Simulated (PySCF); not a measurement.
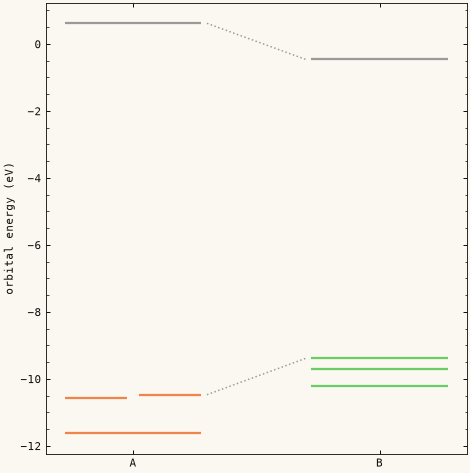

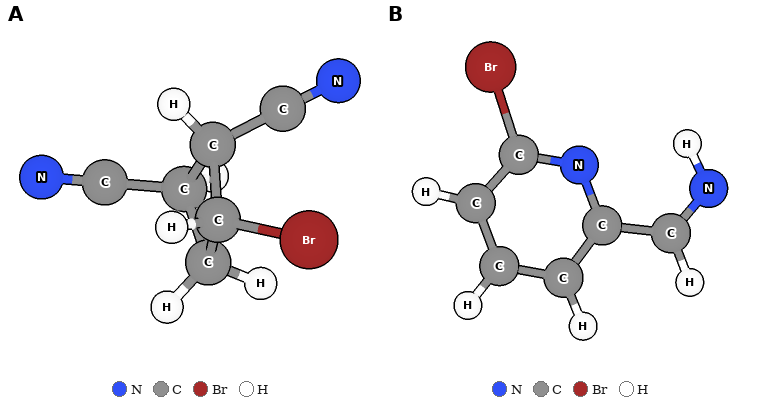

Related molecules: A is C₆H₅BrN₂, SMILES N#C[C@@H]1[C@H](Br)C[C@H]1C#N; B is C₆H₅BrN₂, SMILES [H]/N=C\c1cccc(Br)n1. Frontier orbital energies, ωB97X-D/def2-SVPD, PySCF 2.14.0, at a GFN2-xTB geometry (no frequency check); drawn are at most three filled levels and, in grey, the LUMO with any level within 0.03 eV of it; dotted lines join the HOMOs and the LUMOs.

What does the change do to the frontier levels?

Answer. From A to B the HOMO rises by 1.08 eV and the LUMO falls by 1.08 eV, so the separation goes from 11.09 to 8.93 eV.

Limits of at least one run: empty levels above zero depend strongly on the basis; one conformer of a flexible molecule; spin-orbit coupling is left out, and with Br it can shift these levels and split any degenerate set; the tight-binding geometry is rougher than a DFT one and adds to the error.

Of two timed runs behind this (TDDFT wB97X-D/def2-SVPD; inputs of 14 atoms), the shorter took 62 s of wall time and the longer 75 s, on one thread of Arm Neoverse V2. The hosts were shared with other jobs, which can slow a run.
